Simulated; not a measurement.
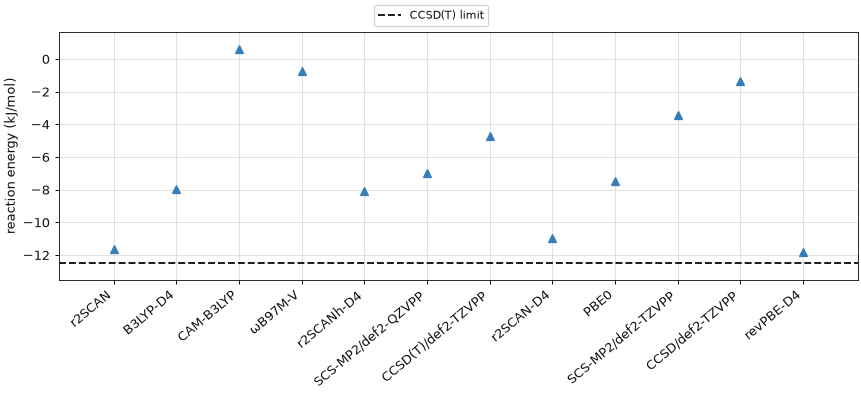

Electronic reaction energy of C₃H₁₀N₂ (CNC(C)N) + GaH₃ ([GaH3]) → C₂H₈GaN (C[CH](N)[GaH2]) + CH₅N (CN) (SMILES in brackets) at several levels (functionals in def2-TZVPP unless a basis is named), isolated molecules at PBE0-D4 triple-zeta geometries, minima by their frequencies, no zero-point or thermal terms. The line is frozen-core CCSD(T) at the basis limit (MP2 extrapolated from triple and quadruple zeta, plus CCSD(T) less MP2 in a smaller set). No dispersion term is added to r2SCAN, CAM-B3LYP and PBE0. The distance of SCS-MP2/def2-QZVPP, CCSD(T)/def2-TZVPP, SCS-MP2/def2-TZVPP and CCSD/def2-TZVPP to the limit includes basis error. The limit lies 7.8 kJ/mol from CCSD(T)/def2-TZVPP, so the line itself is uncertain by a part of that.

Question: What do zero-point energy and temperature add?

Answer: Zero-point change 5.4 kJ/mol; at 298.15 K and 1 bar the CCSD(T) limit plus thermal terms gives an enthalpy of reaction of −5.9 and a free energy of −15.2 kJ/mol (harmonic PBE0-D4 modes, ideal gas).

Question: What range do the values span, the line included?

Answer: From −12.5 kJ/mol (CCSD(T) limit) to 0.6 kJ/mol (CAM-B3LYP).

Caveats: no scalar relativity up to krypton; outer-core shells are correlated without core-valence functions, which makes the correlated values less sure; one conformer of each flexible molecule.
